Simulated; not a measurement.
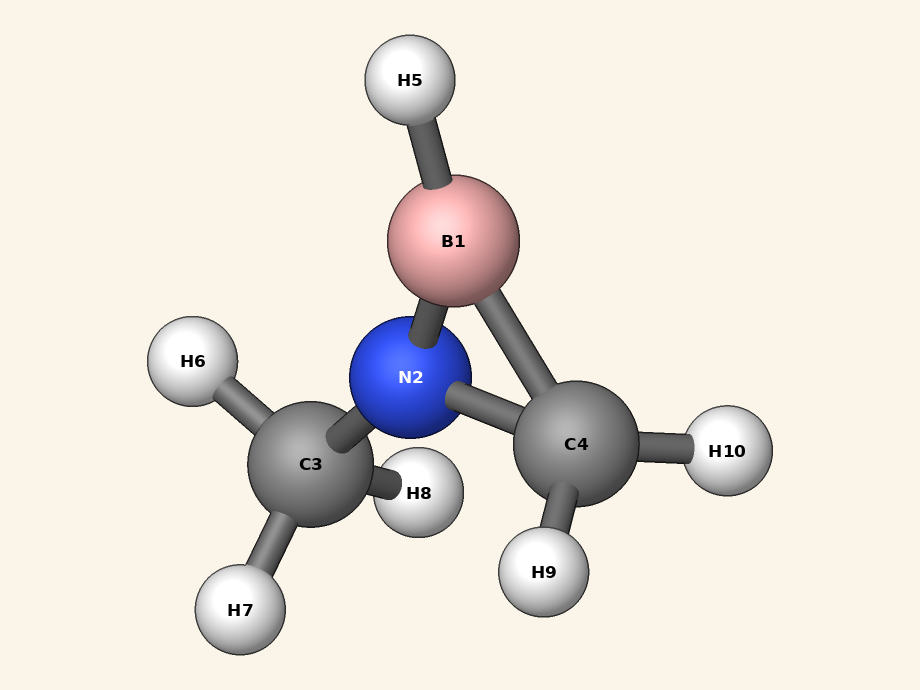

The questions are on Mulliken charges. Computed geometry: PBE0-D4/def2-TZVP optimisation. Method: RKS PBE0-D4/def2-TZVP.

Give the Mulliken charges atom by atom.

```csv
atom,value (e)
B1,−0.10
N2,0.01
C3,−0.29
C4,−0.26
H5,0.04
H6,0.14
H7,0.13
H8,0.13
H9,0.10
H10,0.10
```

Mulliken values depend strongly on the basis set and can even reverse the polarity of a bond.

The PBE0-D4/def2-TZVP vibrational analysis behind this (10 atoms in its input) needed 59 s of wall time on 8 threads of virtual AMD Turin. The host was shared, so the time is rough. The program was a development build.
